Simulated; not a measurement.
BH3SF2: several calculations on one system

Part 1: Relaxation

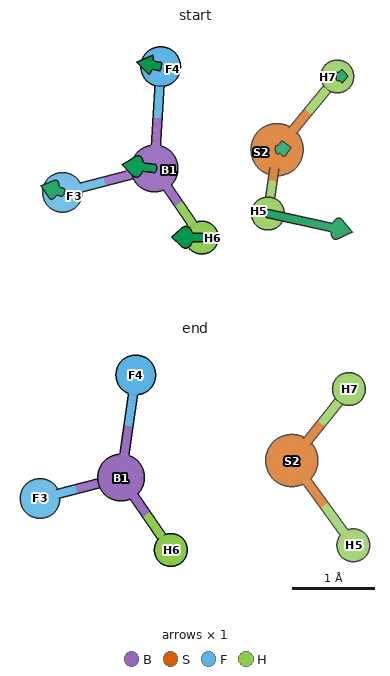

The structure of BH3SF2 (started from a transition state, displaced along its imaginary mode) before (top) and after (bottom) a relaxation, at one scale. The green arrows give the displacements, at their true length.

The picture is a ball-and-stick view, seen at a tilt.

Level of theory: RKS PBE0-D4/def2-TZVP. Settings: force threshold 0.005 eV/Å; at most 200 steps.

What changed between the two?

H5 moves most after the best rigid fit: 1.30 Å. By element the largest moves are H 1.30 Å, B 0.51 Å, F 0.34 Å, S 0.21 Å. Some distances before and after: B1–H5 1.635 → 3.410 Å, B1–S2 2.284 → 2.974 Å, B1–H6 1.126 → 1.192 Å, B1–F4 1.374 → 1.321 Å. Bond angles that change, for instance: F4–B1–H6 118.2° → 120.7°, F3–B1–H6 118.8° → 120.9°. The energy falls by 0.979 eV in 13 geometry steps. Largest force component: 3.1 eV/Å at the start, 0.0018 eV/Å at the end.

Part 2: Relaxation

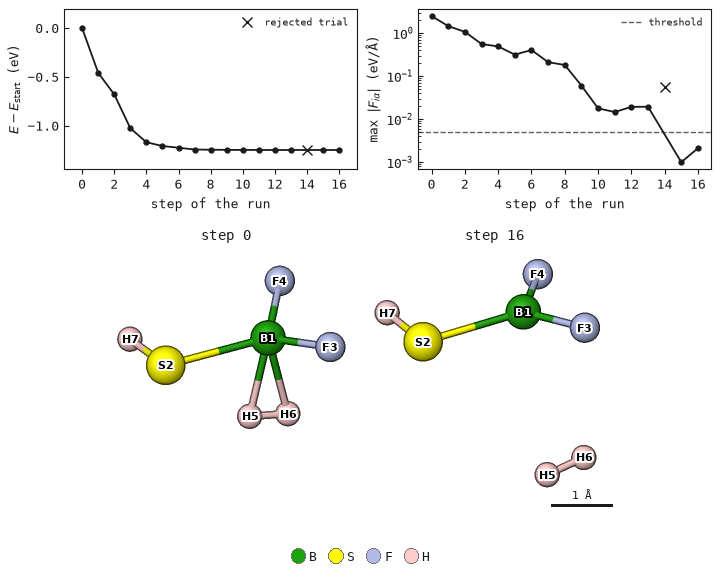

First and last geometry of a relaxation of BH₃SF₂ (started from a transition state, displaced along its imaginary mode), with the history of the run. Style: ball-and-stick. Shown from a free direction.

Theory: RKS PBE0-D4/def2-TZVP.

The input:
```yaml
crystal:
  periodic: [false, false, false]
  atoms:
    - {symbol: B, position_ang: [-0.494352, -0.087634, -0.218039]}
    - {symbol: S, position_ang: [1.116051, 0.404902, -0.959625]}
    - {symbol: F, position_ang: [-1.162331, -1.134675, -0.788443]}
    - {symbol: F, position_ang: [-1.279024, 0.815572, 0.440858]}
    - {symbol: H, position_ang: [0.542724, -0.617326, 0.644201]}
    - {symbol: H, position_ang: [0.018145, -0.856669, 1.043917]}
    - {symbol: H, position_ang: [1.258687, 1.476029, -0.162869]}
basis:
  gaussian: {orbitals: def2-TZVP}
hamiltonian: {xc: pbe0, dispersion: d4}
relax: {f_tol: 0.005, max_steps: 200}
```

Question: Read the history and describe the run.

Answer: It converged. Over 15 accepted moves (16 points after the start) the energy falls by 1.247 eV. The largest force component goes from 2.5 to 0.0021 eV/Å. The line search rejected the trial step at point 14 of the run, counted from 0. The atom that moves furthest after the best rigid fit is H5 (1.20 Å). Largest moves by element: H 1.20 Å, B 0.56 Å, S 0.48 Å, F 0.44 Å. Among the contacts that change: B1–H5 1.449 → 3.053 Å, S2–H5 1.986 → 3.552 Å, B1–H6 1.564 → 3.123 Å, B1–F3 1.367 → 1.318 Å. Bonds break, among them: B1–H5 (1.45 → 3.05 Å). Bond angles that change, for instance: F3–B1–F4 115.3° → 118.3°.

```
step  E − E(0), eV  largest force component, eV/Å      note
   0        0.0000                         2.5040          
   1       -0.4572                         1.4620          
   2       -0.6781                         1.0760          
   3       -1.0244                         0.5607          
   4       -1.1674                         0.4923          
   5       -1.2066                         0.3177          
   6       -1.2236                         0.4065          
   7       -1.2422                         0.2121          
   8       -1.2441                         0.1827          
   9       -1.2458                         0.0606          
  10       -1.2465                         0.0179          
  11       -1.2468                         0.0147          
  12       -1.2469                         0.0194          
  13       -1.2469                         0.0196          
  14       -1.2467                         0.0552  rejected
  15       -1.2469                         0.0010          
  16       -1.2469                         0.0021
```

Part 3: Reaction

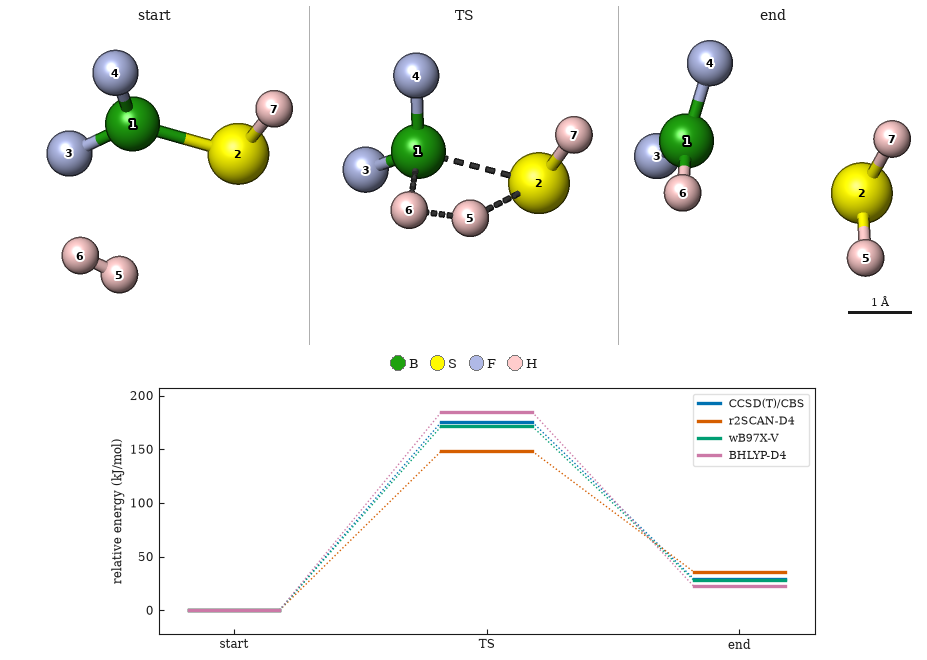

A reaction step of BH₃SF₂, with its energy diagram. A ball-and-stick model, seen face on. Dashed sticks mark bonds that form or break.

Stationary points at PBE0-D4/def2-TZVP, single-point energies with CCSD(T)/CBS, r2SCAN-D4, wB97X-V, BHLYP-D4 (def2-TZVPP where no basis is named). The energies are electronic, without zero-point or thermal terms, and both ends are the relaxed geometries reached downhill from the saddle, with any fragments still in contact. CCSD(T)/CBS stands for a frozen-core estimate: MP2 correlation extrapolated from def2-TZVPP and def2-QZVPP, CCSD(T) minus MP2 from the smaller set.

What happens, and what does it cost?

Counted by bonded pieces, the start holds BHSF₂ + H₂ and the end holds BHF₂ + H₂S. From the start over the saddle to the end, bonds form: B1–H6 (3.12 → 1.34 → 1.19 Å), S2–H5 (3.55 → 1.64 → 1.34 Å). Bonds break: B1–S2 (1.80 → 2.06 → 2.97 Å), H5–H6 (0.75 → 1.07 → 3.15 Å). The saddle has one imaginary mode, 1089i cm⁻¹. The end the end keeps a soft imaginary mode of 32i cm⁻¹, so it isn't quite a minimum. With CCSD(T)/CBS the barrier is 175.3 kJ/mol from the start and 146.1 kJ/mol from the end, and the end lies 29.2 kJ/mol above the start.

```tsv
level	barrier from the start (kJ/mol)	barrier from the end (kJ/mol)	the end less the start (kJ/mol)
CCSD(T)/CBS	175.3	146.1	29.2
r2SCAN-D4	148.2	112.5	35.7
wB97X-V	171.4	143.5	27.9
BHLYP-D4	184.6	162.5	22.1
```

Against CCSD(T)/CBS, wB97X-V comes closest on the barrier from the start (−4.0 kJ/mol) and r2SCAN-D4 misses most (−27.2 kJ/mol).

Limits of the set-up: the start holds two separate molecules, 3.1 Å apart at their closest, whose relative position is a soft coordinate.

Wall times with 7 atoms in the input, where recorded: BHLYP-D4/def2-TZVPP (3 runs), 2 to 2.2 s each; r2SCAN-D4/def2-TZVPP (3 runs), 3.1 to 3.7 s each; wB97X-V/def2-TZVPP (3 runs), 6.5 to 7 s each; PBE0-D4/def2-TZVP (2 runs), 34 to 42 s each; PBE0-D4/def2-TZVP vibrational analysis (3 runs), 63 to 67 s each. They ran on 2 threads (processor not recorded). The times give a sense of scale, and aren't a controlled comparison. The program was a development build.
